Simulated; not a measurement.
**Ga3H: a trial structure relaxed**

Aim: relax Ga3H from this start, Cu3Au (L1_2) type (Pm-3m, No. 221), and see where it ends.

Method: DFT PBE, scalar-relativistic, plane waves, PAW.

## 1. The system as given

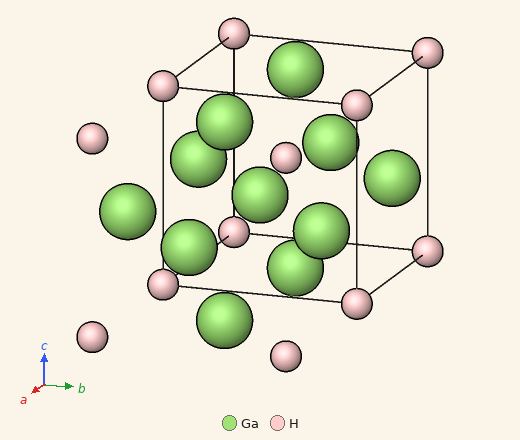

Start, viewed slightly off an axis; gallium green, hydrogen pink. 2×1×1 cells are drawn. Atoms on the faces are drawn again on the opposite ones.

Structure file:

```cif
data_structure
_symmetry_space_group_name_H-M 'Pm-3m'
_symmetry_Int_Tables_number 221
_cell_length_a 3.8589
_cell_length_b 3.8589
_cell_length_c 3.8589
_cell_angle_alpha 90.000
_cell_angle_beta 90.000
_cell_angle_gamma 90.000
_cell_volume 57.46
loop_
_atom_site_label
_atom_site_type_symbol
_atom_site_symmetry_multiplicity
_atom_site_Wyckoff_symbol
_atom_site_fract_x
_atom_site_fract_y
_atom_site_fract_z
_atom_site_occupancy
Ga1 Ga 3 c 0.00000 0.50000 0.50000 1
H1 H 1 a 0.00000 0.00000 0.00000 1
```

## 2. A first look at the start

The input, input.yaml:

```yaml
crystal:
  lattice:
    - [3.8588593924, 0.0, 0.0]
    - [0.0, 3.8588593924, 0.0]
    - [0.0, 0.0, 3.8588593924]
  atoms:
    - { symbol: Ga, position: [0.0, 0.5, 0.5] }
    - { symbol: Ga, position: [0.5, 0.0, 0.5] }
    - { symbol: Ga, position: [0.5, 0.5, 0.0] }
    - { symbol: H, position: [0.0, 0.0, 0.0] }
basis:
  ecutwfc: 420
kpoints:
  mp_grid: { grid: [6, 6, 6] }
hamiltonian:
  xc: pbe
scf:
  occupations: { method: gaussian, width: 0.1 }
  lower_state_search: "off"
output:
  forces: true
  stress: true
  eigenvalues: true
```

On the command line:

```console
> dft run input.yaml --threads 1 --pin off --max-ram 2560MiB --backend cpu --events-out ev --progress --plain --runs-dir out
```

The log of the run, cut to the lines that bear on the results:

```text
[...]
SCF converged after 6 iterations
Free energy (F): -11363.194074 eV
[...]
E sigma→0 (E₀):  -11363.187351 eV
Entropy (-TS):   -0.013446 eV (-3.361 meV/atom)
Fermi energy:    9.592321 eV
[...]
--- Forces (eV/Å), atoms counted from 1 ---
  atom   1  Ga     0.00000000     0.00000000     0.00000000
  atom   2  Ga     0.00000000    -0.00000000     0.00000000
  atom   3  Ga     0.00000000    -0.00000000    -0.00000000
  atom   4  H      0.00000000     0.00000000    -0.00000000
[...]
--- Stress (GPa, compression-positive) ---
        5.302601      -0.000000       0.000000
        0.000000       5.302601       0.000000
        0.000000       0.000000       5.302601
  P = ⅓ Tr σ = 5.3026 GPa (53.026 kbar)
--- Band table (eV; the first three rows and the last of 20) ---
  k-point 0: bands = ["-5.6410", "-5.5838", "-5.5838", "-5.5838", "-5.4210", "-5.4210", "-5.1707", "-5.1707", "-5.1707", "-5.0622", "-5.0622", "-4.9862", "-4.9184", "-4.9184", "-4.9184", "-1.9042", "8.0352", "8.0352", "8.0352", "8.5392", "8.8487", "8.8487", "16.8199", "16.8199"]
[...]
```

It took 3.4 s on 1 thread of AMD EPYC 7R43 (Zen 3), shared host; peak memory 0.35 GiB.

The probe gives pressure 5.3 GPa, largest force 0.00 eV/Å, gap on this mesh none (metal). Stress or forces are large, so a loose relaxation on a coarse mesh comes first.

## 3. A loose first relaxation

Changes to input.yaml since step 2:

```diff
@@ -13,3 +13,3 @@
 kpoints:
-  mp_grid: { grid: [6, 6, 6] }
+  mp_grid: { grid: [4, 4, 4] }
 hamiltonian:
@@ -23 +23,6 @@
   eigenvalues: true
+relax:
+  adjacent_minimum: "off"
+  f_tol: 0.04
+  max_steps: 70
+  cell: { stress_tol: 0.4 }
```

On the command line:

```console
> dft run input.yaml --threads 1 --pin off --max-ram 2560MiB --backend cpu --events-out ev --progress --plain --runs-dir out
```

The log of the run:

```text
Warning: RAYON_NUM_THREADS=1 ignored (pool sized by the plan → 1); use --threads N
Engine: dft, x86_64-unknown-linux-gnu
Pseudopotentials: kind: paw
Pseudopotential: Ga, paw, valence charge 13, recommended cutoff 420 eV (normal), Ga.paw
Pseudopotential: H, paw, valence charge 1, recommended cutoff 420 eV (normal), H.paw
Functional definition: PBE
  parameter kappa = 0.804
  parameter beta = 0.06672455060314922
  exchange = pbe_x(kappa = kappa, mu = beta*pi^2/3)
  correlation = pbe_c(beta = beta)
Crystal: 4 atoms, lattice volume = 57.461 Å³
Basis set: ecut = 420 eV, 1141 PW (Γ), exchange–correlation on 54×54×54 points (8 copies of the dense FFT grid, shifted against one another)
Bands: 24, of which v1, the nominal top of the filled ones, is band 20 counted from 1 (19 counted from 0)
Symmetry: 48 space group operations
Space group: Pm-3m (ITA 221), of the structure as read, at distance tolerance 3.9e-5 Å
k-points: 10 of 64
Non-local potential: Ga, projectors of the file, l = 0: 2, l = 1: 2, l = 2: 3, l = 3: 1
Non-local potential: H, projectors of the file, l = 0: 2, l = 1: 1
PAW form: soft (Blöchl's): semilocal exchange-correlation on the pseudo side does not see the compensation charge
PAW one-centre angular grid: Ga, 590 points (default); XC on 64 Gauss nodes
PAW one-centre angular grid: H, 110 points (default); XC on 64 Gauss nodes
Initial density: superposition of atomic densities (neutral atoms: chi_scale 0, normalization atom), corrected by the library's trained network
Initial wavefunctions: pseudopotential atomic-orbital guess
Functional: x = pbe(κ = 0.804, μ = 0.2195149727645171), c = pbe(β = 0.06672455060314922)
SCF iter   1: F=—  HF=-11363.034021 eV  |F-HF|=—  |Δ(HF+E_count)|=         —  Δρ=2.32e-3  dr2=1.88e-3  ethr=1.77e-3  ⟨swp⟩=5.2  Hψ=964  notcnv=0
preconditioner: auto → Resta (q_TF=auto, 2.568 Å⁻¹)  ε∞=5.0  [insulator: Δε(μ)=0.230 eV  Ē_g=15.491 eV  σ=0.100 eV  W_gap=0.60  n_scr=18 (ndim 8)  ℏωp=31.0 eV  f_vac=0.000  D(μ)=3.06/eV (n_scr^D=26)  ε∞_Penn≈5.0]
SCF iter   2: F=—  HF=-11363.032706 eV  |F-HF|=—  |Δ(HF+E_count)|=   1.32e-3  Δρ=1.87e-3  dr2=7.93e-4  ethr=4.70e-6  ⟨swp⟩=2.2  Hψ=501  notcnv=0
SCF iter   3: F=—  HF=-11363.032755 eV  |F-HF|=—  |Δ(HF+E_count)|=   4.91e-5  Δρ=5.61e-4  dr2=1.66e-4  ethr=1.98e-6  ⟨swp⟩=2.0  Hψ=394  notcnv=0
SCF iter   4: F=—  HF=-11363.032713 eV  |F-HF|=—  |Δ(HF+E_count)|=   4.19e-5  Δρ=2.12e-4  dr2=1.17e-5  ethr=4.15e-7  ⟨swp⟩=2.3  Hψ=455  notcnv=0
SCF iter   5: F=—  HF=-11363.032723 eV  |F-HF|=—  |Δ(HF+E_count)|=   9.99e-6  Δρ=4.76e-5  dr2=9.49e-7  ethr=2.91e-8  ⟨swp⟩=2.0  Hψ=421  notcnv=0
SCF iter   6: F=—  HF=-11363.032723 eV  |F-HF|=—  |Δ(HF+E_count)|=   4.18e-8  Δρ=1.71e-5  dr2=9.08e-8  ethr=2.50e-10  ⟨swp⟩=3.4  Hψ=1106  notcnv=0
SCF iter   7: F=-11363.032723 eV  HF=-11363.032723 eV  |F-HF|=8.34e-9  |Δ(HF+E_count)|=   3.31e-8  Δρ=5.42e-6  dr2=7.58e-9  ethr=2.27e-10  ⟨swp⟩=4.0  Hψ=816  notcnv=0
SCF 1 converged in 7 iterations: F = -11363.032723 eV  dr2 = 7.58e-9
relax step   1: F+E_penalty+E_count = -11363.03272323 eV  Δ(F+E_penalty+E_count) = +0.000e0 eV  max|allowed force component| = 2.010e-29 eV/Å  Δτ_max = 0.0000 Å  P = +6.859 GPa  Ω = 57.461 Å³  (7 SCF iters, dr2 threshold 1.00e-7 eV, accepted)
Crystal: 4 atoms, lattice volume = 63.143 Å³
Basis set: ecut = 420 eV, 1237 PW (Γ), exchange–correlation on 54×54×54 points (8 copies of the dense FFT grid, shifted against one another)
Initial density: handed on by an earlier stage of this run
Initial wavefunctions: those handed on with the density
iter 1 solved again at ethr=2.38e-5 eV; its pass at ethr=3.10e-3 eV (dr2=9.50e-3 eV) is discarded
SCF iter   1: F=—  HF=-11363.159276 eV  |F-HF|=—  |Δ(HF+E_count)|=         —  Δρ=3.67e-3  dr2=9.92e-3  ethr=2.38e-5  ⟨swp⟩=1.8  Hψ=1471  notcnv=0
preconditioner: auto → Kerker (q_TF=auto, 2.528 Å⁻¹)  [metal: Δε(μ)=0.043 eV  Ē_g=15.175 eV  σ=0.100 eV  W_gap=0.24  n_scr=18 (ndim 8)  ℏωp=29.6 eV  f_vac=0.000  D(μ)=4.22/eV (n_scr^D=32)]
SCF iter   2: F=—  HF=-11363.157189 eV  |F-HF|=—  |Δ(HF+E_count)|=   2.09e-3  Δρ=2.22e-3  dr2=3.69e-3  ethr=2.38e-5  ⟨swp⟩=2.3  Hψ=437  notcnv=0
SCF iter   3: F=—  HF=-11363.156522 eV  |F-HF|=—  |Δ(HF+E_count)|=   6.67e-4  Δρ=1.01e-3  dr2=8.37e-4  ethr=9.22e-6  ⟨swp⟩=2.0  Hψ=416  notcnv=0
SCF iter   4: F=—  HF=-11363.156139 eV  |F-HF|=—  |Δ(HF+E_count)|=   3.83e-4  Δρ=2.27e-4  dr2=4.08e-5  ethr=2.09e-6  ⟨swp⟩=2.0  Hψ=439  notcnv=0
SCF iter   5: F=—  HF=-11363.156148 eV  |F-HF|=—  |Δ(HF+E_count)|=   9.69e-6  Δρ=4.03e-5  dr2=2.07e-6  ethr=1.02e-7  ⟨swp⟩=2.0  Hψ=295  notcnv=0
SCF iter   6: F=-11363.156148 eV  HF=-11363.156148 eV  |F-HF|=1.01e-7  |Δ(HF+E_count)|=   9.64e-8  Δρ=2.25e-5  dr2=3.50e-7  ethr=1.00e-9  ⟨swp⟩=6.2  Hψ=1208  notcnv=0
SCF 2 converged in 6 iterations: F = -11363.156148 eV  dr2 = 3.50e-7
relax step   2: F+E_penalty+E_count = -11363.15614822 eV  Δ(F+E_penalty+E_count) = -1.234e-1 eV  max|allowed force component| = 2.201e-29 eV/Å  Δτ_max = 0.0000 Å  P = +1.232 GPa  Ω = 63.143 Å³  energy of the carried Pulay correction = -2.445e-3 eV  (6 SCF iters, dr2 threshold 4.00e-7 eV, accepted)
Crystal: 4 atoms, lattice volume = 64.540 Å³
iter 1 solved again at ethr=2.57e-6 eV; its pass at ethr=3.10e-3 eV (dr2=1.03e-3 eV) is discarded
SCF iter   1: F=—  HF=-11363.165681 eV  |F-HF|=—  |Δ(HF+E_count)|=         —  Δρ=1.49e-3  dr2=1.09e-3  ethr=2.57e-6  ⟨swp⟩=1.5  Hψ=1325  notcnv=0
preconditioner: auto → Resta (q_TF=auto, 2.519 Å⁻¹)  ε∞=4.8  [insulator: Δε(μ)=0.219 eV  Ē_g=15.049 eV  σ=0.100 eV  W_gap=0.59  n_scr=18 (ndim 8)  ℏωp=29.2 eV  f_vac=0.000  D(μ)=4.16/eV (n_scr^D=32)  ε∞_Penn≈4.8]
SCF iter   2: F=—  HF=-11363.165455 eV  |F-HF|=—  |Δ(HF+E_count)|=   2.26e-4  Δρ=9.54e-4  dr2=3.28e-4  ethr=2.57e-6  ⟨swp⟩=2.5  Hψ=445  notcnv=0
SCF iter   3: F=—  HF=-11363.165449 eV  |F-HF|=—  |Δ(HF+E_count)|=   5.68e-6  Δρ=2.54e-4  dr2=4.84e-5  ethr=8.20e-7  ⟨swp⟩=2.0  Hψ=396  notcnv=0
SCF iter   4: F=—  HF=-11363.165422 eV  |F-HF|=—  |Δ(HF+E_count)|=   2.74e-5  Δρ=4.51e-5  dr2=7.10e-7  ethr=1.21e-7  ⟨swp⟩=2.0  Hψ=444  notcnv=0
SCF iter   5: F=-11363.165422 eV  HF=-11363.165422 eV  |F-HF|=3.95e-8  |Δ(HF+E_count)|=   5.55e-7  Δρ=1.19e-5  dr2=4.20e-8  ethr=1.00e-9  ⟨swp⟩=5.9  Hψ=1181  notcnv=0
SCF 3 converged in 5 iterations: F = -11363.165422 eV  dr2 = 4.20e-8
relax step   3: F+E_penalty+E_count = -11363.16542229 eV  Δ(F+E_penalty+E_count) = -9.274e-3 eV  max|allowed force component| = 1.753e-29 eV/Å  Δτ_max = 0.0000 Å  P = +0.908 GPa  Ω = 64.540 Å³  energy of the carried Pulay correction = -3.011e-3 eV  (5 SCF iters, dr2 threshold 4.00e-7 eV, accepted)
Crystal: 4 atoms, lattice volume = 68.810 Å³
Basis set: ecut = 420 eV, 1357 PW (Γ), exchange–correlation on 54×54×54 points (8 copies of the dense FFT grid, shifted against one another)
iter 1 solved again at ethr=8.87e-6 eV; its pass at ethr=3.10e-3 eV (dr2=3.55e-3 eV) is discarded
SCF iter   1: F=—  HF=-11363.150746 eV  |F-HF|=—  |Δ(HF+E_count)|=         —  Δρ=2.05e-3  dr2=3.64e-3  ethr=8.87e-6  ⟨swp⟩=1.8  Hψ=1495  notcnv=0
preconditioner: auto → Resta (q_TF=auto, 2.492 Å⁻¹)  ε∞=4.6  [insulator: Δε(μ)=0.155 eV  Ē_g=14.856 eV  σ=0.100 eV  W_gap=0.53  n_scr=18 (ndim 8)  ℏωp=28.3 eV  f_vac=0.000  D(μ)=4.14/eV (n_scr^D=32)  ε∞_Penn≈4.6]
SCF iter   2: F=—  HF=-11363.149878 eV  |F-HF|=—  |Δ(HF+E_count)|=   8.68e-4  Δρ=1.09e-3  dr2=1.08e-3  ethr=8.87e-6  ⟨swp⟩=2.1  Hψ=438  notcnv=0
SCF iter   3: F=—  HF=-11363.149648 eV  |F-HF|=—  |Δ(HF+E_count)|=   2.30e-4  Δρ=4.43e-4  dr2=1.34e-4  ethr=2.69e-6  ⟨swp⟩=2.0  Hψ=435  notcnv=0
SCF iter   4: F=—  HF=-11363.149538 eV  |F-HF|=—  |Δ(HF+E_count)|=   1.10e-4  Δρ=9.45e-5  dr2=2.99e-6  ethr=3.35e-7  ⟨swp⟩=2.0  Hψ=444  notcnv=0
SCF iter   5: F=-11363.149541 eV  HF=-11363.149541 eV  |F-HF|=5.24e-8  |Δ(HF+E_count)|=   3.13e-6  Δρ=1.94e-5  dr2=1.94e-7  ethr=1.00e-9  ⟨swp⟩=7.5  Hψ=1333  notcnv=0
SCF 4 converged in 5 iterations: F = -11363.149541 eV  dr2 = 1.94e-7
relax step   4: F+E_penalty+E_count = -11363.14954098 eV  Δ(F+E_penalty+E_count) = +1.588e-2 eV  max|allowed force component| = 6.304e-30 eV/Å  Δτ_max = 0.0000 Å  P = -1.893 GPa  Ω = 68.810 Å³  energy of the carried Pulay correction = -4.665e-3 eV  (5 SCF iters, dr2 threshold 4.00e-7 eV, rejected (line search))
Crystal: 4 atoms, lattice volume = 65.865 Å³
Basis set: ecut = 420 eV, 1309 PW (Γ), exchange–correlation on 54×54×54 points (8 copies of the dense FFT grid, shifted against one another)
iter 1 solved again at ethr=3.21e-6 eV; its pass at ethr=3.10e-3 eV (dr2=1.29e-3 eV) is discarded
SCF iter   1: F=—  HF=-11363.169253 eV  |F-HF|=—  |Δ(HF+E_count)|=         —  Δρ=1.35e-3  dr2=1.47e-3  ethr=3.21e-6  ⟨swp⟩=2.0  Hψ=1509  notcnv=0
preconditioner: auto → Resta (q_TF=auto, 2.511 Å⁻¹)  ε∞=4.8  [insulator: Δε(μ)=0.188 eV  Ē_g=14.929 eV  σ=0.100 eV  W_gap=0.59  n_scr=18 (ndim 8)  ℏωp=28.9 eV  f_vac=0.000  D(μ)=4.10/eV (n_scr^D=32)  ε∞_Penn≈4.8]
SCF iter   2: F=—  HF=-11363.168897 eV  |F-HF|=—  |Δ(HF+E_count)|=   3.56e-4  Δρ=7.06e-4  dr2=4.33e-4  ethr=3.21e-6  ⟨swp⟩=2.2  Hψ=438  notcnv=0
SCF iter   3: F=—  HF=-11363.168798 eV  |F-HF|=—  |Δ(HF+E_count)|=   9.86e-5  Δρ=2.96e-4  dr2=5.24e-5  ethr=1.08e-6  ⟨swp⟩=2.0  Hψ=436  notcnv=0
SCF iter   4: F=—  HF=-11363.168762 eV  |F-HF|=—  |Δ(HF+E_count)|=   3.57e-5  Δρ=6.48e-5  dr2=1.31e-6  ethr=1.31e-7  ⟨swp⟩=2.0  Hψ=443  notcnv=0
SCF iter   5: F=—  HF=-11363.168769 eV  |F-HF|=—  |Δ(HF+E_count)|=   6.64e-6  Δρ=9.67e-6  dr2=4.92e-8  ethr=3.27e-9  ⟨swp⟩=2.0  Hψ=446  notcnv=0
SCF iter   6: F=—  HF=-11363.168769 eV  |F-HF|=—  |Δ(HF+E_count)|=   6.50e-9  Δρ=2.25e-6  dr2=1.50e-9  ethr=6.40e-12  ⟨swp⟩=3.5  Hψ=1137  notcnv=0
SCF iter   7: F=-11363.168769 eV  HF=-11363.168769 eV  |F-HF|=8.55e-11  |Δ(HF+E_count)|=   2.23e-9  Δρ=5.18e-7  dr2=1.67e-10  ethr=3.76e-12  ⟨swp⟩=4.0  Hψ=885  notcnv=0
SCF 5 converged in 7 iterations: F = -11363.168769 eV  dr2 = 1.67e-10
relax step   5: F+E_penalty+E_count = -11363.16876890 eV  Δ(F+E_penalty+E_count) = -3.347e-3 eV  max|allowed force component| = 3.398e-30 eV/Å  Δτ_max = 0.0000 Å  P = -0.005 GPa  Ω = 65.865 Å³  energy of the carried Pulay correction = -3.536e-3 eV  (7 SCF iters, accepted)
Initial wavefunctions: pseudopotential atomic-orbital guess (no wavefunctions were taken with the density)
iter 1 solved again at ethr=1.39e-7 eV; its pass at ethr=3.10e-3 eV (dr2=5.54e-5 eV) is discarded
SCF iter   1: F=—  HF=-11363.162485 eV  |F-HF|=—  |Δ(HF+E_count)|=         —  Δρ=1.69e-3  dr2=4.62e-5  ethr=1.39e-7  ⟨swp⟩=2.9  Hψ=1461  notcnv=0
preconditioner: auto → Resta (q_TF=auto, 2.511 Å⁻¹)  ε∞=4.7  [insulator: Δε(μ)=0.194 eV  Ē_g=14.954 eV  σ=0.100 eV  W_gap=0.60  n_scr=18 (ndim 8)  ℏωp=28.9 eV  f_vac=0.000  D(μ)=4.09/eV (n_scr^D=32)  ε∞_Penn≈4.7]
SCF iter   2: F=—  HF=-11363.169860 eV  |F-HF|=—  |Δ(HF+E_count)|=   7.38e-3  Δρ=8.57e-4  dr2=1.23e-5  ethr=1.16e-7  ⟨swp⟩=2.0  Hψ=291  notcnv=0
SCF iter   3: F=—  HF=-11363.172524 eV  |F-HF|=—  |Δ(HF+E_count)|=   2.66e-3  Δρ=7.40e-5  dr2=3.60e-7  ethr=3.08e-8  ⟨swp⟩=2.6  Hψ=443  notcnv=0
SCF iter   4: F=—  HF=-11363.172532 eV  |F-HF|=—  |Δ(HF+E_count)|=   8.33e-6  Δρ=7.98e-6  dr2=2.27e-8  ethr=9.01e-10  ⟨swp⟩=2.0  Hψ=445  notcnv=0
SCF iter   5: F=—  HF=-11363.172532 eV  |F-HF|=—  |Δ(HF+E_count)|=   1.92e-9  Δρ=2.72e-6  dr2=3.13e-9  ethr=6.40e-12  ⟨swp⟩=4.1  Hψ=889  notcnv=0
SCF iter   6: F=-11363.172532 eV  HF=-11363.172532 eV  |F-HF|=1.26e-9  |Δ(HF+E_count)|=   6.47e-9  Δρ=8.37e-7  dr2=2.56e-10  ethr=6.40e-12  ⟨swp⟩=4.0  Hψ=820  notcnv=0
SCF 6 converged in 6 iterations: F = -11363.172532 eV  dr2 = 2.56e-10
relax step   6: F+E_penalty+E_count = -11363.17253222 eV  Δ(F+E_penalty+E_count) = -3.763e-3 eV  max|allowed force component| = 1.537e-30 eV/Å  Δτ_max = 0.0000 Å  P = +0.027 GPa  Ω = 65.865 Å³  stress off target by 2.70e-2 GPa  SCF on the basis re-selected at this cell (its energy is not comparable with the rows above)  (6 SCF iters)
basis re-selected at this cell: Δ(F+E_penalty+E_count) = -3.763e-3 eV, ΔP = +0.032 GPa vs the last step (what re-selecting the basis moved, of the pressure what is left beyond the Pulay correction that the steps carried, after the strain that the cell walked since its last selection, with what the two solves' SCF thresholds leave and, on support functions, any second-order correction that the steps lacked; it is no measure of the basis error at this ecutwfc). This SCF's stress stands 2.70e-2 GPa from its target on what of the cell is left free (relax.cell.stress_tol is 4.00e-1 GPa) and its largest allowed force component is 1.54e-30 eV/Å (relax.f_tol is 4.00e-2 eV/Å): within both
SCF converged after 6 iterations
Free energy (F): -11363.172532 eV
Harris-Foulkes:  -11363.172532 eV  (|F-HF|=1.26e-9)
Internal energy: -11363.152068 eV  (E = F + TS)
E sigma→0 (E₀):  -11363.162300 eV
Entropy (-TS):   -0.020464 eV (-5.116 meV/atom)
Fermi energy:    7.833884 eV
--- Per-component energies (eV) ---
  E_band       = -167.484566
  E_kinetic    = 354.474552
  E_local      = -5828.402227  (includes V_loc(G=0)·N_el)
  E_nonlocal   = 1266.084364
  E_hartree    = 2718.931671
  E_xc         = -216.172970
  E_vxc        = -184.553209  (∫ρ·V_xc dr)
  E_paw        = -5954.362309  (= ΣΔE_a)
  E_vpaw       = -1212.951147  (= ΣTr[D̂ρ^β])
  E_aug_tail   = -0.001092  (compensation charges beyond the density's cutoff)
  E_ewald      = -3703.704057
  E_smearing   = -0.020464  (= −TS)
  E_closure    = -0.000000  (closes the sum)
  Σ components = -11363.172532   (vs F -11363.172532, Δ=0.00e0)
--- Forces (eV/Å), atoms counted from 1 ---
  atom   1  Ga    -0.00000000     0.00000000     0.00000000
  atom   2  Ga    -0.00000000     0.00000000    -0.00000000
  atom   3  Ga     0.00000000     0.00000000     0.00000000
  atom   4  H     -0.00000000    -0.00000000    -0.00000000
  max |Σ_I F_I| component: 2.35e-30 eV/Å
--- Stress (GPa, compression-positive) ---
        0.026965      -0.000000       0.000000
        0.000000       0.026965       0.000000
       -0.000000       0.000000       0.026965
  P = ⅓ Tr σ = 0.0270 GPa (0.270 kbar)
--- Band table (eV; the first three rows and the last of 10) ---
  k-point 0: bands = ["-7.0996", "-7.0774", "-7.0774", "-7.0774", "-6.9524", "-6.9524", "-6.7808", "-6.7808", "-6.7808", "-6.7036", "-6.7036", "-6.6478", "-6.5975", "-6.5975", "-6.5975", "-2.6212", "6.6264", "6.6264", "6.6264", "6.6481", "6.6481", "6.9048", "14.3757", "14.3757"]
  k-point 1: bands = ["-7.0663", "-7.0455", "-7.0181", "-7.0181", "-6.9422", "-6.9099", "-6.7914", "-6.7859", "-6.7859", "-6.7428", "-6.7030", "-6.6802", "-6.6717", "-6.6717", "-6.5975", "-2.0655", "2.7348", "7.0248", "7.1402", "7.2146", "7.2146", "10.9135", "12.3049", "12.3965"]
  k-point 2: bands = ["-7.0542", "-6.9746", "-6.9220", "-6.8889", "-6.8889", "-6.8461", "-6.8439", "-6.8439", "-6.8095", "-6.8030", "-6.7628", "-6.7628", "-6.7363", "-6.6999", "-6.5975", "-0.8035", "0.3133", "7.5413", "7.5951", "8.2888", "8.2888", "10.3567", "10.3567", "10.7480"]
  k-point 9: bands = ["-7.0050", "-7.0050", "-7.0050", "-6.9712", "-6.9336", "-6.9336", "-6.9336", "-6.7539", "-6.7539", "-6.7539", "-6.7413", "-6.7413", "-6.6352", "-6.6352", "-6.6352", "3.4789", "3.4789", "3.4789", "3.5973", "5.5975", "5.7313", "5.7313", "5.7313", "19.3096"]
--- Relaxed structure (5 steps of the walk, 4 accepted, 1 SCFs on fresh bases) ---
  F+E_penalty+E_count = -11363.17253222 eV   max|allowed force component| = 1.537e-30 eV/Å   (the final SCF, on the basis selected at the relaxed cell)
  cell:  # Å, volume = 65.8650 Å³
    - [4.03848365542629, 6.4197664812907865e-34, 7.703719777548943e-34]
    - [1.4123486258839729e-33, 4.03848365542629, 2.5679065925163143e-34]
    - [6.419766481290786e-34, 2.5679065925163143e-34, 4.03848365542629]
  atoms:
    - { symbol: Ga, position: [-6.23866325689316e-35, 0.5, 0.5] }
    - { symbol: Ga, position: [0.5, 3.5872313727058055e-35, 0.5] }
    - { symbol: Ga, position: [0.5, 0.5, 5.1988860473998855e-36] }
    - { symbol: H, position: [2.2043276841027836e-34, -3.8991645355521656e-35, -2.1835321399070496e-35] }
```

Run time: 11 s. Hardware: 1 thread of AMD EPYC 7R43 (Zen 3), shared host; peak memory 0.36 GiB.

Step by step:

```
step  E - E(step 1) (eV/cell)  largest force component (eV/Å)  pressure (GPa)  volume (Å³)
   1                   0.0000                          0.0000            6.86        57.46
   2                  -0.1234                          0.0000            1.23        63.14
   3                  -0.1327                          0.0000            0.91        64.54
   4                  -0.1168                          0.0000           -1.89        68.81
   5                  -0.1360                          0.0000            0.00        65.87
   6                  -0.1398                          0.0000            0.03        65.87
```

Step 1 is the start. Step 6 repeats the geometry before it on a plane-wave basis chosen anew for that cell, so its energy need not be comparable with the rows above. Step 4 was tried and not accepted.

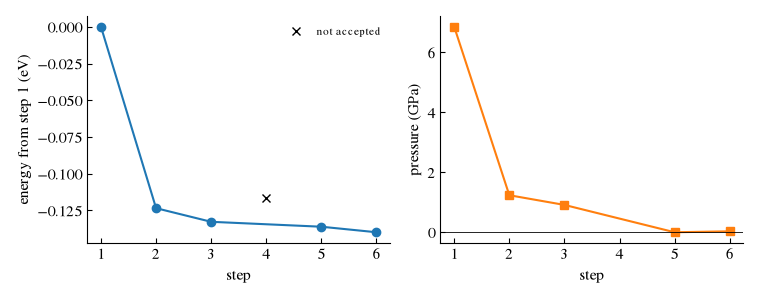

Energy and pressure along the relaxation.

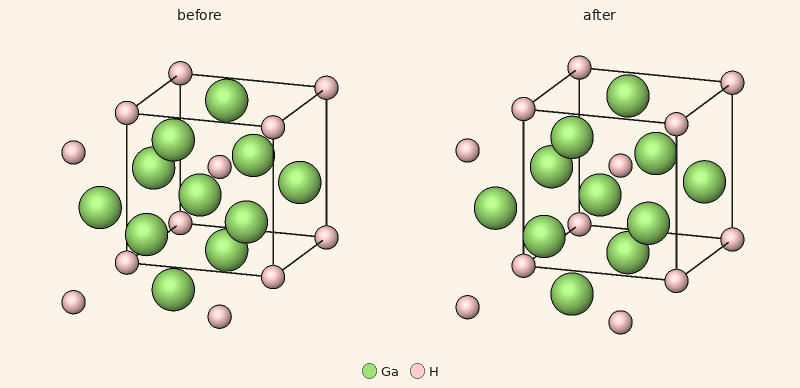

The structure before (left) and after (right) the relaxation, drawn at the same scale.

|  | before | after | change |
| --- | --- | --- | --- |
| a (Å) | 3.859 | 4.038 | +4.7 % |
| b (Å) | 3.859 | 4.038 | +4.7 % |
| c (Å) | 3.859 | 4.038 | +4.7 % |
| volume (Å³/atom) | 14.37 | 16.47 | +14.6 % |
| shortest distance (Å) | 2.729 | 2.856 | +4.7 % |
| space group (0.01 Å) | Pm-3m | Pm-3m | same |

Forces and stress were held to the start's 48 operations: a distortion of lower symmetry was not tested.

(Continued in part 2 of 3.)
